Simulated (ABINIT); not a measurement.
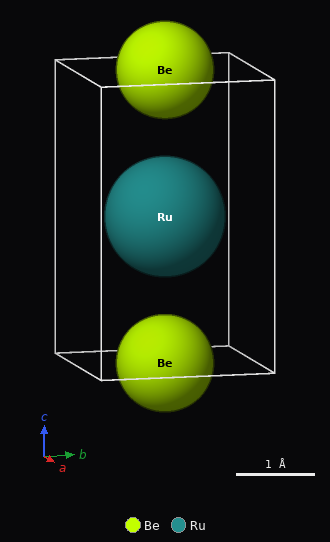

Fig. 1: The input geometry (spheres-only view of the cell of the calculation, seen slightly off an axis). An atom can appear more than once, as a periodic image.

# BeRu: positron calculation (part 1 of 2)

- system: BeRu (2 atoms in the cell)
- method: Kohn-Sham DFT of a periodic cell, LDA-Teter, JTH PAW LDA v2.0, no spin polarisation (ABINIT 10.8.3)

The structure was built on a prototype by a generator; it need not be a known phase. The geometry was changed: volume scaled by 1.04.

Input:
```
# Datasets
ndtset 2

# Pseudopotentials
pp_dirpath "./"
pseudos "Be.LDA_PW-JTH.xml, Ru.LDA_PW-JTH.xml"

# Structure
acell 2.3184588132 2.3184588132 3.8326975576 Angstrom
rprim
     1.0000000000     0.0000000000     0.0000000000
     0.0000000000     1.0000000000     0.0000000000
     0.0000000000     0.0000000000     1.0000000000
ntypat 2
znucl 4 44
natom 2
typat 1 2
chkprim 0
chksymtnons 0
tolsym 1.0e-6
xred
            1/2            1/2            0.0
            1/2            1/2            1/2

# Plane-wave basis
ecut 435.382180 eV
pawecutdg 32.0
pawovlp 30

# Exchange and correlation
ixc 1

# SCF cycle
nstep 80

# Output
iomode 3
prteig 0
prtebands 0
prtwf 0

# Dataset 1: electrons
kptopt1 1
ngkpt1 8 8 5
nshiftk1 1
shiftk1 0.0 0.0 0.0
nband1 14
occopt1 6
tsmear1 0.136 eV
tolvrs1 1.0e-10
prtden1 1

# Dataset 2: positron in the electrons' density
positron2 1
ixcpositron2 1
getden2 1
kptopt2 0
nkpt2 1
kpt2 0.0 0.0 0.0
nband2 1
occopt2 2
occ2 1.0
posocc2 1.0
toldfe2 1.0e-7
nline2 10
nnsclo2 2
optforces2 0
optstress2 0
prtden2 0
```

Command:
```bash
abinit run.abi > log 2>&1
```

Output:
```
.Version 10.8.3 of ABINIT
 DATASET    1 : space group P4/m m m (#123); Bravais tP (primitive tetrag.)
================================================================================
 Values of the parameters that define the memory need for DATASET  1.
     intxc =       0    ionmov =       0      iscf =      17    lmnmax =      18
     lnmax =       6     mgfft =      30  mpssoang =       3    mqgrid =    3001
     natom =       2  nloc_mem =       2    nspden =       1   nspinor =       1
    nsppol =       1      nsym =      16    n1xccc =       1    ntypat =       2
    occopt =       6   xclevel =       1
       mpw =         440          nfft =        7680          nkpt =          45
 PAW method is used; the additional fine FFT grid is defined by:
   mgfftf=        40    nfftf =     23040
================================================================================
================================================================================

 DATASET    2 : space group P4/m m m (#123); Bravais tP (primitive tetrag.)
================================================================================
 Values of the parameters that define the memory need for DATASET  2.
     intxc =       0    ionmov =       0      iscf =      17    lmnmax =      18
     lnmax =       6     mgfft =      30  mpssoang =       3    mqgrid =    3001
     natom =       2  nloc_mem =       2    nspden =       1   nspinor =       1
    nsppol =       1      nsym =      16    n1xccc =       1    ntypat =       2
    occopt =       2   xclevel =       1
       mpw =         209          nfft =        7680          nkpt =           1
 PAW method is used; the additional fine FFT grid is defined by:
   mgfftf=        40    nfftf =     23040
================================================================================
================================================================================

--------------------------------------------------------------------------------
------------- Echo of variables that govern the present computation ------------
--------------------------------------------------------------------------------
 -outvars: echo values of preprocessed input variables --------
            acell      4.3812521911E+00  4.3812521911E+00  7.2427487073E+00 Bohr
              amu      9.01218200E+00  1.01070000E+02
          chkprim           0
      chksymtnons           0
             ecut      1.60000000E+01 Hartree
           getden1          0
           getden2          1
           jdtset        1    2
           kptopt1          1
           kptopt2          0
         kptrlatt        8    0    0      0    8    0      0    0    5
          kptrlen1     3.50500175E+01
          kptrlen2     3.00000000E+01
            natom           2
            nband1         14
            nband2          1
           ndtset           2
            ngfft          16      16      30
          ngfftdg          24      24      40
             nkpt1         45
             nkpt2          1
            nline1          4
            nline2         10
           nnsclo1          0
           nnsclo2          2
            nstep          80
             nsym          16
           ntypat           2
           occopt1          6
           occopt2          2
        optforces1          2
        optforces2          0
        optstress1          1
        optstress2          0
        pawecutdg      3.20000000E+01 Hartree
          pawovlp      3.0000000000E+01
         positron1          0
         positron2          1
           prtden1          1
           prtden2          0
        prtebands           0
           prteig           0
            prtwf           0
           shiftk1     0.00000000E+00  0.00000000E+00  0.00000000E+00
           shiftk2     5.00000000E-01  5.00000000E-01  5.00000000E-01
          spgroup         123
           toldfe1     0.00000000E+00 Hartree
           toldfe2     1.00000000E-07 Hartree
           tolsym      1.00000000E-06
           tolvrs1     1.00000000E-10
           tolvrs2     0.00000000E+00
           tsmear1     4.99790782E-03 Hartree
           tsmear2     1.00000000E-02 Hartree
            typat      1  2
           useylm           1
           xangst      1.1592294066E+00  1.1592294066E+00  0.0000000000E+00
                       1.1592294066E+00  1.1592294066E+00  1.9163487788E+00
            xcart      2.1906260956E+00  2.1906260956E+00  0.0000000000E+00
                       2.1906260956E+00  2.1906260956E+00  3.6213743536E+00
             xred      5.0000000000E-01  5.0000000000E-01  0.0000000000E+00
                       5.0000000000E-01  5.0000000000E-01  5.0000000000E-01
            znucl        4.00000   44.00000

================================================================================

 chkinp: Checking input parameters for consistency, jdtset=   1.

 chkinp: Checking input parameters for consistency, jdtset=   2.

================================================================================
== DATASET  1 ==================================================================

--- !DatasetInfo
iteration_state: {dtset: 1, }
dimensions: {natom: 2, nkpt: 45, mband: 14, nsppol: 1, nspinor: 1, nspden: 1, mpw: 440, }
cutoff_energies: {ecut:  16.0, pawecutdg:  32.0, }
electrons: {nelect:   2.00000000E+01, charge:   0.00000000E+00, occopt:   6.00000000E+00, tsmear:   4.99790782E-03, }
meta: {optdriver: 0, ionmov: 0, optcell: 0, iscf: 17, paral_kgb: 0, }
...

 Exchange-correlation functional for the present dataset will be:
  LDA: new Teter (4/93) with spin-polarized option - ixc=1
  S. Goedecker, M. Teter, J. Huetter, PRB 54, 1703 (1996)

 Real(R)+Recip(G) space primitive vectors, cartesian coordinates (Bohr,Bohr^-1):
 R(1)=  4.3812522  0.0000000  0.0000000  G(1)=  0.2282452  0.0000000  0.0000000
 R(2)=  0.0000000  4.3812522  0.0000000  G(2)=  0.0000000  0.2282452  0.0000000
 R(3)=  0.0000000  0.0000000  7.2427487  G(3)=  0.0000000  0.0000000  0.1380691
 Unit cell volume ucvol=  1.3902725E+02 bohr^3
 Angles (23,13,12)=  9.00000000E+01  9.00000000E+01  9.00000000E+01 degrees

 Coarse grid specifications (used for wave-functions):

 getcut: wavevector=  0.0000  0.0000  0.0000  ngfft=  16  16  30
         ecut(hartree)=     16.000   => boxcut(ratio)=   2.02813

 Fine grid specifications (used for densities):

 getcut: wavevector=  0.0000  0.0000  0.0000  ngfft=  24  24  40
         ecut(hartree)=     32.000   => boxcut(ratio)=   2.15116

--- Pseudopotential description ------------------------------------------------
- pspini: atom type   1  psp file is ./Be.LDA_PW-JTH.xml
 Pseudopotential format is: paw10
 basis_size (lnmax)=  4 (lmn_size=  8), orbitals=   0   0   1   1
 Spheres core radius: rc_sph= 1.60727588
 Shapefunction is SIN type: shapef(r)=[sin(pi*r/rshp)/(pi*r/rshp)]**2
 Radius for shape functions =  1.40108027
 Compensation charge density is not taken into account in XC energy/potential

- pspini: atom type   2  psp file is ./Ru.LDA_PW-JTH.xml
 Pseudopotential format is: paw10
 basis_size (lnmax)=  6 (lmn_size= 18), orbitals=   0   0   1   1   2   2
 Spheres core radius: rc_sph= 2.21046734
 Shapefunction is SIN type: shapef(r)=[sin(pi*r/rshp)/(pi*r/rshp)]**2
 Radius for shape functions =  2.00219127
 Compensation charge density is not taken into account in XC energy/potential

   7.06129897E+02                                ecore*ucvol(ha*bohr**3)
--------------------------------------------------------------------------------

================================================================================

--- !BeginCycle
iteration_state: {dtset: 1, }
solver: {iscf: 17, nstep: 80, nline: 4, wfoptalg: 10, }
tolerances: {tolvrs: 1.00E-10, }
...

     iter   Etot(hartree)      deltaE(h)  residm     nres2
 ETOT  1  -109.50426093035    -1.095E+02 6.888E+00 5.317E+00
 ETOT  2  -110.44622554806    -9.420E-01 2.104E-01 1.932E+00
 ETOT  3  -110.43058502420     1.564E-02 2.718E-02 4.123E-01
 ETOT  4  -110.43010112965     4.839E-04 6.438E-03 1.978E-01
 ETOT  5  -110.42928017745     8.210E-04 4.497E-03 1.146E-02
 ETOT  6  -110.42919371636     8.646E-05 8.926E-04 5.264E-04
 ETOT  7  -110.42919479498    -1.079E-06 2.859E-04 7.773E-05
 ETOT  8  -110.42919423788     5.571E-07 1.548E-04 2.836E-06
 ETOT  9  -110.42919424000    -2.120E-09 2.104E-04 2.677E-07
 ETOT 10  -110.42919423996     4.491E-11 6.455E-05 4.466E-08
 ETOT 11  -110.42919423977     1.906E-10 5.617E-05 2.833E-09
 ETOT 12  -110.42919423976     4.334E-12 3.441E-05 2.304E-10
 ETOT 13  -110.42919423976     1.023E-12 2.233E-05 1.493E-11

 At SCF step   13       nres2   =  1.49E-11 < tolvrs=  1.00E-10 =>converged.

 Cartesian components of stress tensor (hartree/bohr^3)
  sigma(1 1)= -1.46424531E-03  sigma(3 2)=  0.00000000E+00
  sigma(2 2)= -1.46424531E-03  sigma(3 1)=  0.00000000E+00
  sigma(3 3)= -3.30865880E-03  sigma(2 1)=  0.00000000E+00

--- !ResultsGS
iteration_state: {dtset: 1, }
comment   : Summary of ground state results
lattice_vectors:
- [  4.3812522,   0.0000000,   0.0000000, ]
- [  0.0000000,   4.3812522,   0.0000000, ]
- [  0.0000000,   0.0000000,   7.2427487, ]
lattice_lengths: [   4.38125,    4.38125,    7.24275, ]
lattice_angles: [ 90.000,  90.000,  90.000, ] # degrees, (23, 13, 12)
lattice_volume:   1.3902725E+02
convergence: {deltae:  1.023E-12, res2:  1.493E-11, residm:  2.233E-05, diffor: null, }
etotal    :  -1.10429194E+02
entropy   :   0.00000000E+00
fermie    :   4.55619224E-01
cartesian_stress_tensor: # hartree/bohr^3
- [ -1.46424531E-03,   0.00000000E+00,   0.00000000E+00, ]
- [  0.00000000E+00,  -1.46424531E-03,   0.00000000E+00, ]
- [  0.00000000E+00,   0.00000000E+00,  -3.30865880E-03, ]
pressure_GPa:   6.1168E+01
xred      :
- [  5.0000E-01,   5.0000E-01,   0.0000E+00, Be]
- [  5.0000E-01,   5.0000E-01,   5.0000E-01, Ru]
cartesian_forces: # hartree/bohr
- [ -0.00000000E+00,  -0.00000000E+00,  -0.00000000E+00, ]
- [ -0.00000000E+00,  -0.00000000E+00,  -0.00000000E+00, ]
force_length_stats: {min:   0.00000000E+00, max:   0.00000000E+00, mean:   0.00000000E+00, }
...

 Integrated electronic density in atomic spheres:
 ------------------------------------------------
 Atom  Sphere_radius  Integrated_density
    1        1.60728          2.75317381
    2        2.21047         14.22951665

================================================================================

 ----iterations are completed or convergence reached----

 Mean square residual over all n,k,spin=   41.694E-09; max=  22.330E-06
 reduced coordinates (array xred) for    2 atoms
       0.500000000000      0.500000000000      0.000000000000
       0.500000000000      0.500000000000      0.500000000000
 rms dE/dt=  0.0000E+00; max dE/dt=  0.0000E+00; dE/dt below (all hartree)
    1       0.000000000000      0.000000000000      0.000000000000
    2       0.000000000000      0.000000000000      0.000000000000

 cartesian coordinates (angstrom) at end:
    1      1.15922940660000     1.15922940660000     0.00000000000000
    2      1.15922940660000     1.15922940660000     1.91634877880000

 cartesian forces (hartree/bohr) at end:
    1     -0.00000000000000    -0.00000000000000    -0.00000000000000
    2     -0.00000000000000    -0.00000000000000    -0.00000000000000
 frms,max,avg= 0.0000000E+00 0.0000000E+00   0.000E+00  0.000E+00  0.000E+00 h/b
```

Timing: the ABINIT run behind this (2 atoms in its input) took 9.9 s (wall time) on one thread of Arm Neoverse V1. The host was shared with other jobs.
